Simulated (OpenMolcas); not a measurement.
# AlSiH5 (AlH2(SiH3)) at 6 levels

We compute a comparison of 6 runs (HF/3-21G, HF/def2-SVP, B3LYP/6-31G*, MCPF/6-31+G*, CPF/6-311++G**, CCSD/pcseg-1) of AlSiH5 (AlH2(SiH3)). 

The calculation is run with OpenMolcas 26.06.

2 further runs of the same task are left out: 2 set aside as unsound or not needed.

## 1. The molecule

AlSiH5: 7 atoms, total charge 0, spin state singlet. SMILES: `[H][Al]([H])[SiH3]`. The shape comes from GFN2-xTB, which is rough for such elements, and wasn't checked as a minimum.

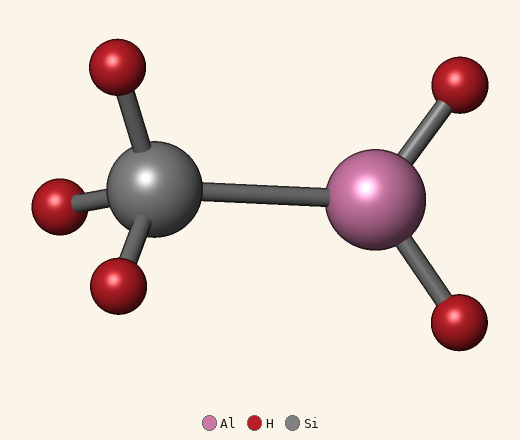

The structure, seen from a chosen angle (aluminium pink, hydrogen red, silicon grey).

## 2. Energy and gradient at HF/3-21G (run 1)

test.inp reads:

```
&GATEWAY
BasLib=$CurrDir
BasisSet
Al.3-21G....
Al1 0.688040 1.201700 0.003860 angstrom
End of Basis
BasisSet
H.3-21G....
H2 2.245410 1.365000 0.056470 angstrom
H3 0.053380 2.633190 -0.016580 angstrom
H5 -1.851430 -0.836410 0.625620 angstrom
H6 0.177610 -1.992690 0.701130 angstrom
H7 -0.795620 -1.472990 -1.353750 angstrom
End of Basis
BasisSet
Si.3-21G....
Si4 -0.517390 -0.897790 -0.016750 angstrom
End of Basis
&SEWARD
&SCF
Thresholds=1e-10 1e-07 1e-07 1e-05
PrOrbitals=1 2
&ALASKA
```

The basis set 3-21G is read from a file made from the Basis Set Exchange's data (not shown).

On the command line:

```console
export MOLCAS_MEM=1860
pymolcas test.inp > test.log
```

Standard output:

```text
--- Start Module: gateway ---
[...]
--- Stop Module: gateway /rc=_RC_ALL_IS_WELL_ ---
[...]
      Basis functions           36
[...]
--- Start Module: scf ---
[...]
       Convergence after  10 Iterations
[...]
::    Total SCF energy                               -530.8407096141
[...]
      Total spin, S                                     0.0000000000
[...]
      Total electronic charge=   32.000000
      Total            charge=   -0.000000
[...]
      Dipole Moment (debye):
      Origin of the operator (angstrom)=    0.0653    0.1167   -0.0059
                   X=  1.7484E-01               Y=  3.2636E-01               Z= -8.9785E-02           Total=  3.8097E-01
      Quadrupole Moment (debye*angstrom):
[...]
 *              Molecular gradients               *
 **************************************************
  Irreducible representation: a
 ------------------------------------------------------------------------------------------
                              X                       Y                       Z
 ------------------------------------------------------------------------------------------
  AL1              -3.66751542087584E-03   -5.95526217479669E-03    5.34242199628200E-04
  H2               -1.17949504984987E-02    6.16416490856342E-03   -3.04094595739268E-04
  H3                1.13668174117897E-02   -7.31299085034420E-03    4.59989341017215E-04
  H5                3.96696995749135E-03   -5.17793329485737E-03   -3.12889880306377E-03
  H6               -6.16523599695751E-03    6.74526442457690E-04   -3.43586121216366E-03
  H7               -1.90126490417897E-03   -2.80335279300026E-03    7.63926393682102E-03
  SI4               8.19517945123094E-03    1.44108477619778E-02   -1.76464086649991E-03
 ------------------------------------------------------------------------------------------
[...]
```

Wall time 1.6 s (1 thread of Arm Neoverse V2, shared host); peak memory 0.38 GiB.

## 3. Energy and forces at HF/def2-SVP (run 2)

test.inp reads:

```
>>> EXPORT MOLCAS_PRINT=2
&GATEWAY
BasLib=$CurrDir
Coord
7
angstrom
Al       0.688040       1.201700       0.003860
H        2.245410       1.365000       0.056470
H        0.053380       2.633190      -0.016580
Si      -0.517390      -0.897790      -0.016750
H       -1.851430      -0.836410       0.625620
H        0.177610      -1.992690       0.701130
H       -0.795620      -1.472990      -1.353750
Basis=def2-SVP
Group=NoSym
&SEWARD
&SCF
Thresholds=1e-10 1e-07 1e-07 1e-05
PrOrbitals=1 1
&ALASKA
```

The basis set def2-SVP is read from a file made from the Basis Set Exchange's data (not shown).

On the command line:

```console
export MOLCAS_MEM=1860
pymolcas test.inp > test.log
```

Standard output:

```text
--- Start Module: gateway ---
[...]
--- Stop Module: gateway /rc=_RC_ALL_IS_WELL_ ---
[...]
      Basis functions           61
[...]
--- Start Module: scf ---
[...]
       Convergence after  11 Iterations
[...]
::    Total SCF energy                               -533.5586509392
[...]
      Total spin, S                                     0.0000000000
[...]
      Total electronic charge=   32.000000
      Total            charge=   -0.000000
[...]
      Dipole Moment (debye):
      Origin of the operator (angstrom)=    0.0653    0.1167   -0.0059
                   X=  6.5071E-02               Y=  1.3685E-01               Z= -6.4563E-02           Total=  1.6471E-01
      Quadrupole Moment (debye*angstrom):
[...]
 *              Molecular gradients               *
 **************************************************
  Irreducible representation: a
 ------------------------------------------------------------------------------------------
                              X                       Y                       Z
 ------------------------------------------------------------------------------------------
  AL1              -8.42574054607681E-03   -1.42004624053982E-02    3.66029439130722E-04
  H2               -6.55035763203715E-03    7.40905415137261E-03   -1.08335200385071E-04
  H3                9.82771774637348E-03   -2.13801795106150E-03    4.29433614375710E-04
  SI4               1.10132359964608E-02    1.93493843283807E-02   -1.81118754113568E-03
  H5                2.12355561284561E-03   -5.45925689109403E-03   -2.28041616692698E-03
  H6               -5.52039302152552E-03   -1.03880123484368E-03   -2.49959215726836E-03
  H7               -2.46801815601905E-03   -3.92189999737225E-03    5.90406801221199E-03
 ------------------------------------------------------------------------------------------
[...]
```

Run time: 2.5 s. Hardware: 1 thread of Arm Neoverse V2, shared host; peak memory 0.4 GiB.

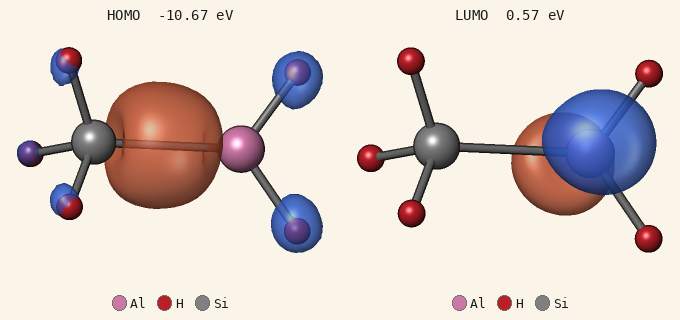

Frontier orbitals of this run, surfaces at ±0.2 Å^-3/2.

## 4. Energy and forces at B3LYP/6-31G(d) (Cartesian functions) (run 3)

job.inp reads:

```
* AlH5Si Kohn-Sham DFT
&GATEWAY
BasLib=$CurrDir
Coord
7
bohr
Al     1.30020716     2.27088388     0.00729434
H      4.24320994     2.57947616     0.10671283
H      0.10087358     4.97600793    -0.03133166
Si    -0.97772540    -1.69657722    -0.03165291
H     -3.49869564    -1.58058583     1.18225046
H      0.33563426    -3.76563835     1.32494368
H     -1.50350390    -2.78354768    -2.55821674
Basis=6-31Gs
Group=NoSym
&SEWARD
GridInput
Grid=UltraFine
End of Grid
&SCF
KSDFT=B3LYP
Thresholds=1e-10 1e-07 1e-07 1e-05
PrOrbitals=1
&ALASKA
```

The basis set 6-31G* is read from a file made from the Basis Set Exchange's data (not shown).

On the command line:

```console
export MOLCAS_MEM=1860
pymolcas job.inp > job.log
```

Standard output:

```text
--- Start Module: gateway ---
[...]
--- Stop Module: gateway /rc=_RC_ALL_IS_WELL_ ---
[...]
      Basis functions           48
[...]
--- Start Module: scf ---
[...]
       Convergence after  10 Iterations
[...]
::    Total KS-DFT energy                            -534.9027976214
[...]
      Total spin, S                                     0.0000000000
[...]
      Total electronic charge=   32.000000
      Total            charge=   -0.000000
[...]
      Dipole Moment (debye):
      Origin of the operator (angstrom)=    0.0653    0.1167   -0.0059
                   X=  1.7927E-02               Y=  4.9138E-02               Z= -7.0779E-02           Total=  8.8009E-02
      Quadrupole Moment (debye*angstrom):
[...]
 *              Molecular gradients               *
 **************************************************
  Irreducible representation: a
 ------------------------------------------------------------------------------------------
                              X                       Y                       Z
 ------------------------------------------------------------------------------------------
  AL1              -4.23759416047398E-03   -6.92723409951590E-03    5.64345184945948E-04
  H2               -8.40469203663430E-03    6.03207866636457E-03   -2.01355468548770E-04
  H3                9.55439316425610E-03   -4.43754129369367E-03    3.87729005510647E-04
  SI4               5.73105626241732E-03    1.00854494797629E-02   -1.97837128229400E-03
  H5                3.57378812048958E-03   -3.80909791976311E-03   -2.44870026575250E-03
  H6               -4.83774937225023E-03    1.03231081478361E-03   -2.69557800657316E-03
  H7               -1.37920197779262E-03   -1.97596564790348E-03    6.37193083270882E-03
 ------------------------------------------------------------------------------------------
[...]
```

Run time: 11 s. Hardware: 1 thread of Arm Neoverse V2, shared host; peak memory 0.38 GiB.

Runs 4 to 5 aren't shown in full; the table further down has their settings and results.

## 5. A single-point energy at CCSD/pcseg-1 (run 6)

mol.xyz reads:

```xyz
7

Al     0.688040     1.201700     0.003860
H      2.245410     1.365000     0.056470
H      0.053380     2.633190    -0.016580
Si    -0.517390    -0.897790    -0.016750
H     -1.851430    -0.836410     0.625620
H      0.177610    -1.992690     0.701130
H     -0.795620    -1.472990    -1.353750
```

test.input reads:

```
&GATEWAY
 BasLib
 $CurrDir
 Coord
 mol.xyz
 Basis
 pcseg-1
 Group
 NoSym

&SEWARD

&SCF
 Thresholds
 1e-10 1e-07 1e-07 1e-05
 PrOrbitals
 1 2

&RASSCF
 FileOrb
 $Project.ScfOrb
 Spin
 1
 Nactel
 0 0 0
 Inactive
 16
 Ras2
 0
 OutOrbitals
 Canonical
 OrbListing
 NoCore

&MOTRA
 JobIph
 Frozen
 10

&CCSDT
 CCSD
 Iterations
 80
 Accuracy
 1e-08
 Extrapolation
 5 4
```

The basis set pcseg-1 is read from a file made from the Basis Set Exchange's data (not shown).

On the command line:

```console
export MOLCAS_MEM=1860
pymolcas test.input > test.log
```

Standard output:

```text
--- Start Module: gateway ---
[...]
--- Stop Module: gateway /rc=_RC_ALL_IS_WELL_ ---
[...]
      Basis functions           61
[...]
       Convergence after  11 Iterations
[...]
::    Total SCF energy                               -533.6846520940
[...]
      Total spin, S                                     0.0000000000
[...]
      Number of active orbitals                  0
[...]
      Spin quantum number                      0.0
[...]
      Active orbitals                            0
[...]
      Number of CSFs                             1
[...]
      Number of root(s) required                 1
[...]
      Convergence after  4 iterations
[...]
      Natural orbitals and occupation numbers for root  1
      ************************************************************************************************************************
      *                                                    Final results                                                     *
      ************************************************************************************************************************
[...]
::    RASSCF root number  1 Total energy:   -533.68465209
[...]
      Total electronic charge=   32.000000
      Total            charge=   -0.000000
[...]
      Dipole Moment (debye):
      Origin of the operator (angstrom)=    0.0653    0.1167   -0.0059
                   X=  4.9734E-02               Y=  1.1093E-01               Z= -8.5660E-02           Total=  1.4871E-01
      Quadrupole Moment (debye*angstrom):
[...]
--- Start Module: motra ---
[...]
--- Stop Module: motra /rc=_RC_ALL_IS_WELL_ ---
--- Start Module: ccsdt ---
[...]
      Convergence after                    14  Iterations
      Total energy (diff) :    -533.88287761      -0.00000001
[...]
--- Stop Module: ccsdt /rc=_RC_ALL_IS_WELL_ ---
[...]
```

Wall time 4.8 s (1 thread of Arm Neoverse V2, shared host); peak memory 0.4 GiB.

## 6. All runs side by side

```
run                               level  Cartesian functions  integration grid  energy (Eh)  dipole moment (D) of the reference  HOMO energy (eV)  LUMO energy (eV)  wall time
  1                            HF/3-21G                   no                 –  -530.840710                                0.38            -10.61              0.48      1.6 s
  2                         HF/def2-SVP                   no                 –  -533.558651                                0.16            -10.67              0.57      2.5 s
  3  B3LYP/6-31G* (Cartesian functions)                  yes         UltraFine  -534.902798                                0.09             -7.75             -2.30       11 s
  4  MCPF/6-31+G* (spherical functions)                   no                 –  -533.865274                                0.20            -10.63              0.37      2.3 s
  5                      CPF/6-311++G**                   no                 –  -533.962104                                0.13            -10.63              0.32      9.3 s
  6                        CCSD/pcseg-1                   no                 –  -533.882878                                0.15            -10.63              0.43      4.8 s
```

## 7. Outcome

| quantity | value |
| --- | --- |
| run 6: total energy | -533.88288 Eh |
| run 6: dipole moment (mean-field density) | 0.15 D |
| run 6: HOMO energy (Hartree–Fock orbitals) | -10.63 eV |
| run 6: LUMO energy (Hartree–Fock orbitals) | 0.43 eV |
| run 6: HOMO–LUMO gap (Hartree–Fock orbitals) | 11.06 eV |
| run 6: correlation energy (10 core orbitals frozen) | -198.2 mEh |

In words: Over runs 1, 2, 3 the dipole moment (its size) runs from 0.09 D (B3LYP/6-31G*) to 0.38 D (HF/3-21G). The two ends differ in method and basis. Over runs 1, 2, 3 the HOMO–LUMO gap runs from 5.46 eV (B3LYP/6-31G*) to 11.24 eV (HF/def2-SVP). All runs together took 31 s, the longest 11 s.
